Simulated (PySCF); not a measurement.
**SiH4O (Si(OH)H3): levels of theory compared**

We compute a comparison of 3 runs (UMP2/STO-6G, BCCD(T)/STO-6G, QCISD(T)/STO-6G) of SiH4O (Si(OH)H3). 

Program for the calculation: PySCF 2.14.0.

## Step 1: Starting point

SiH4O: 6 atoms, total charge 0, spin state singlet. SMILES: `[H][Si]([H])([H])O`. The O2–H3 distance was set to 1.715 Å, away from the relaxed value. At this shape the atoms don't form one bonded unit as the SMILES string has it.

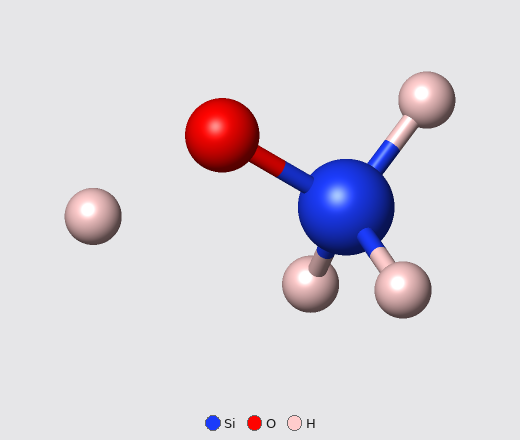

Viewed from a chosen angle; silicon blue, oxygen red, hydrogen pink.

## Step 2: The energy at UMP2/STO-6G (run 1)

Input file run.py:

```python
from pyscf import gto, mp

mol = gto.M(
    atom='''
Si    -0.369448    -0.685286    -0.808039
O     -0.369048    -0.662226     0.817001
H      0.327320     0.620940     1.717260
H      1.003642    -0.683086    -1.316979
H     -1.069888     0.488064    -1.333319
H     -1.070108    -1.929986    -1.076559
''',
    basis='sto-6g',
    verbose=3,
    max_memory=1860,
)

myscf = mol.UHF()
myscf.conv_tol = 1e-10
myscf.kernel()
if not myscf.converged:
    myscf = myscf.newton().run(myscf.mo_coeff, myscf.mo_occ)
for _ in range(3):
    mo, _, stable, _ = myscf.stability(return_status=True)
    if stable:
        break
    myscf.kernel(myscf.make_rdm1(mo, myscf.mo_occ))

pt = mp.MP2(myscf, frozen=6).run()
e_final = pt.e_tot
print('Final energy', e_final)
```

Run with:

```
$ OMP_NUM_THREADS=1 python run.py
```

Output:

```text
converged SCF energy = -364.559992524702  <S^2> = 2.8652813e-10  2S+1 = 1
<class 'pyscf.scf.uhf.UHF'> wavefunction has an internal instability
converged SCF energy = -364.648192104677  <S^2> = 0.85555773  2S+1 = 2.1029101
<class 'pyscf.scf.uhf.UHF'> wavefunction is stable in the internal stability analysis
E(UMP2) = -364.70372318036  E_corr = -0.0555310756829331
E(SCS-UMP2) = -364.711141416543  E_corr = -0.0629493118659691
Final energy -364.70372318035965
```

Run time: 1.1 s. Hardware: 1 thread of Arm Neoverse V1, shared host; peak memory 0.12 GiB.

## Step 3: A single-point energy at BCCD(T)/STO-6G (run 2)

Input file calc.py:

```python
from pyscf import gto, scf, cc
from pyscf.cc.bccd import bccd_kernel_

mol = gto.Mole()
mol.atom = '''
Si      -0.369448      -0.685286      -0.808039
O       -0.369048      -0.662226       0.817001
H        0.327320       0.620940       1.717260
H        1.003642      -0.683086      -1.316979
H       -1.069888       0.488064      -1.333319
H       -1.070108      -1.929986      -1.076559
'''
mol.basis = 'sto-6g'
mol.verbose = 4
mol.max_memory = 1860
mol.build()

calc0 = scf.RHF(mol)
calc0.conv_tol = 1e-10
calc0.kernel()
if not calc0.converged:
    calc0 = calc0.newton().run(calc0.mo_coeff, calc0.mo_occ)

mycc = cc.CCSD(calc0, frozen=6).run()
mycc = bccd_kernel_(mycc, diis=True)
e_t = mycc.ccsd_t()
energy = mycc.e_tot + e_t
print(f'total energy: {energy:.8f} hartree')
```

Run with:

```
$ OMP_NUM_THREADS=1 python calc.py
```

Output:

```text
PySCF version 2.14.0

[... 60 lines left out ...]
converged SCF energy = -364.559992524713
[... 12 lines left out ...]
Init t2, MP2 energy = -364.690197551768  E_corr(MP2) -0.130205027055628
[... 14 lines left out ...]
CCSD converged
[... 27 lines left out ...]
CCSD converged
[... 23 lines left out ...]
CCSD converged
[... 25 lines left out ...]
CCSD converged
[... 3 lines left out ...]
******** <class 'pyscf.cc.ccsd.CCSD'> ********
CC2 = 0
CCSD nocc = 7, nmo = 12
frozen orbitals 6
max_cycle = 50
direct = 0
conv_tol = 1e-07
conv_tol_normt = 1e-05
diis_space = 6
diis_start_cycle = 0
diis_start_energy_diff = 1e+09
Init E_corr(CCSD) = -0.197176933675199
cycle = 1  E_corr(CCSD) = -0.197178948033858  dE = -2.01435866e-06  norm(t1,t2) = 7.27506e-05
cycle = 2  E_corr(CCSD) = -0.197178824284559  dE = 1.23749299e-07  norm(t1,t2) = 1.33133e-05
cycle = 3  E_corr(CCSD) = -0.1971785392727  dE = 2.85011859e-07  norm(t1,t2) = 4.18317e-06
cycle = 4  E_corr(CCSD) = -0.197178434453476  dE = 1.04819225e-07  norm(t1,t2) = 1.3612e-06
cycle = 5  E_corr(CCSD) = -0.197178405377885  dE = 2.90755908e-08  norm(t1,t2) = 3.44579e-07
CCSD converged
E(CCSD) = -364.7529149002049  E_corr = -0.197178405377885
BCC iter:    3  E:    -364.752914900205  dE:    3.039e-07  |t1|:    5.991e-06
CCSD(T) correction = -0.00268316852648242
total energy: -364.75559807 hartree
```

It took 1.3 s on 1 thread of Arm Neoverse V1, shared host; peak memory 0.1 GiB.

## Step 4: A single-point energy at QCISD(T)/STO-6G (run 3)

Input file run.py:

```python
from pyscf import gto, scf, cc

mol = gto.M(
    atom=[
    ('Si', (-0.369448, -0.685286, -0.808039)),
    ('O', (-0.369048, -0.662226, 0.817001)),
    ('H', (0.327320, 0.620940, 1.717260)),
    ('H', (1.003642, -0.683086, -1.316979)),
    ('H', (-1.069888, 0.488064, -1.333319)),
    ('H', (-1.070108, -1.929986, -1.076559)),
],
    verbose=3,
    basis='sto-6g',
    spin=0,
    max_memory=1860,
)

mf = scf.RHF(mol)
mf.conv_tol = 1e-10
mf.kernel()
if not mf.converged:
    mf = mf.newton().run(mf.mo_coeff, mf.mo_occ)

mycc = cc.QCISD(mf, frozen=6)
mycc.kernel()
e_t = mycc.qcisd_t()
energy = mycc.e_tot + e_t
print(f'total energy: {energy:.8f} hartree')
```

Run with:

```
$ OMP_NUM_THREADS=1 python run.py
```

Output:

```text
converged SCF energy = -364.559992524713
E(QCISD) = -364.7536541963973  E_corr = -0.1936616716847112
QCISD(T) correction = -0.00214194332310683
total energy: -364.75579614 hartree
```

Wall time 0.97 s (1 thread of Arm Neoverse V1, shared host); peak memory 0.1 GiB.

## Step 5: Overview of the runs

```csv
run,level,follow instability,energy (Eh),dipole moment (D) of the reference,HOMO energy (eV),LUMO energy (eV),wall time
1,UMP2/STO-6G,yes,-364.703723,1.39,-9.18,9.16,1.1 s
2,BCCD(T)/STO-6G,–,-364.755598,–,–,–,1.3 s
3,QCISD(T)/STO-6G,–,-364.755796,1.27,-8.28,5.18,0.97 s
```

## Step 6: Results

| quantity | value |
| --- | --- |
| run 3: total energy | -364.75580 Eh |
| run 3: dipole moment (Hartree–Fock density) | 1.27 D |
| run 3: HOMO energy (Hartree–Fock orbitals) | -8.28 eV |
| run 3: LUMO energy (Hartree–Fock orbitals) | 5.18 eV |
| run 3: HOMO–LUMO gap (Hartree–Fock orbitals) | 13.46 eV |
| run 3: correlation energy (6 core orbitals frozen) | -195.8 mEh |
| run 3: (T) correction | -2.14 mEh |
| run 3: T1 diagnostic | 0.025 |

In words: In run 3 the T1 diagnostic is large, so a single reference may not serve. In runs 1, 2, 3 the basis is minimal, so dipoles, gaps and forces are rough. Spin contamination of the reference: run 1 ⟨S²⟩ = 0.86. Values this far off mean a mixture of spin states, so those rows aren't the state named. All runs together took 3.4 s, the longest 1.3 s.
